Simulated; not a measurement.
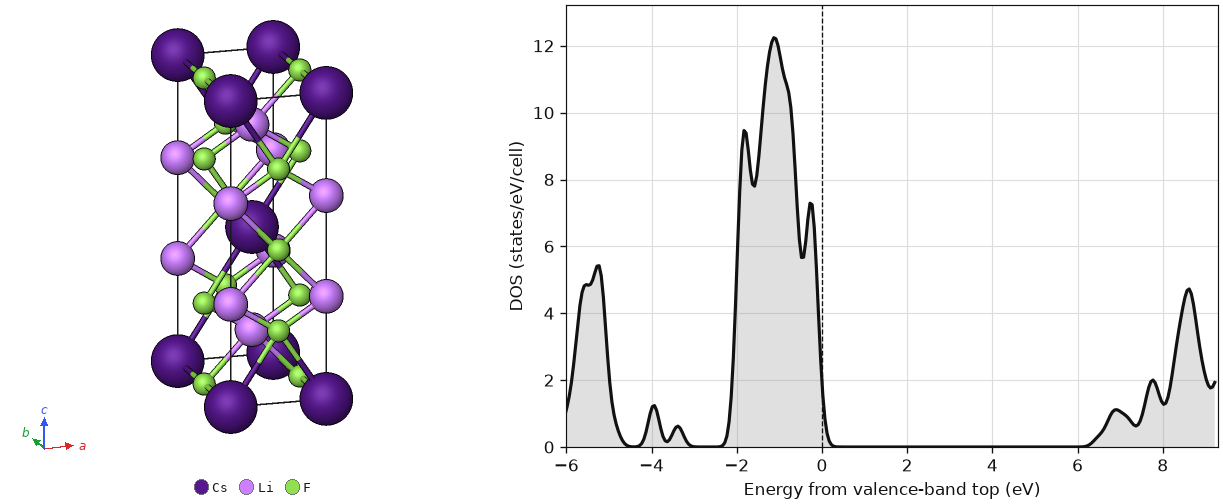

Density of states, beside the structure. Energies are counted from the top of the valence band. The curve is built from the levels of the k mesh with Gaussians 0.3 eV wide, which also blur the band edges.

This input was run:

```
crystal:
  lattice:
    - [-1.594440736, 2.8349232666, 5.0632762924]
    - [1.594440736, -2.8349232666, 5.0632762924]
    - [1.594440736, 2.8349232666, -5.0632762924]
  atoms:
    - { symbol: Cs, position: [0.0, 0.0, 0.0] }
    - { symbol: Li, position: [0.6647000801, 0.6647000801, 0.0] }
    - { symbol: Li, position: [0.3352999199, 0.3352999199, 0.0] }
    - { symbol: F, position: [0.5, 0.0, 0.5] }
    - { symbol: F, position: [0.2356193255, 0.7356193255, 0.5] }
    - { symbol: F, position: [0.7643806745, 0.2643806745, 0.5] }
kpoints:
  mp_grid: { grid: [10, 10, 10] }
  band_path:
    path:
      - [0.0, 0.0, 0.0]
      - [0.5, 0.5, -0.5]
      - [0.2747909699, 0.7252090301, -0.2747909699]
      - [-0.2747909699, 0.2747909699, 0.2747909699]
      - [0.3283717189, -0.3283717189, 0.3283717189]
      - [0.6716282811, 0.3283717189, -0.3283717189]
      - [0.0, 0.5, 0.0]
      - [0.25, 0.25, 0.25]
      - [0.5, 0.0, 0.0]
    npoints: 1
hamiltonian:
  xc: r2scan
  dispersion: rvv10
scf:
  occupations: { method: fermi_dirac, width: 0.03 }
  n_extra_bands: 5
output:
  forces: true
  stress: true
  eigenvalues: true
```

Command:
```bash
dft run input.yaml --threads 2 --pin off --max-ram 2211MiB --backend cpu --events-out ev --progress --plain --runs-dir out
```

Q: Is there a gap at the Fermi level, and how wide?

A: There is a gap; over the k points computed it is 6.44 eV (indirect; the smallest direct gap is 6.59 eV).

Q: How wide is the upper valence band?

A: The upper group of valence states starts about 2.0 eV under the valence-band top, with a gap beneath it; it holds about 18 electrons a cell.

Q: Where is the tallest peak of the filled states in the window?

A: Within the window shown, the tallest peak of the filled states lies 1.1 eV under the valence-band top, at about 12 states per eV and cell.

Run time: the r2SCAN+rVV10 single point behind this (6 atoms in its input) needed 35 s of wall time on 2 threads of Arm Neoverse V2. The host was shared, so the time is rough. The program was a development build.
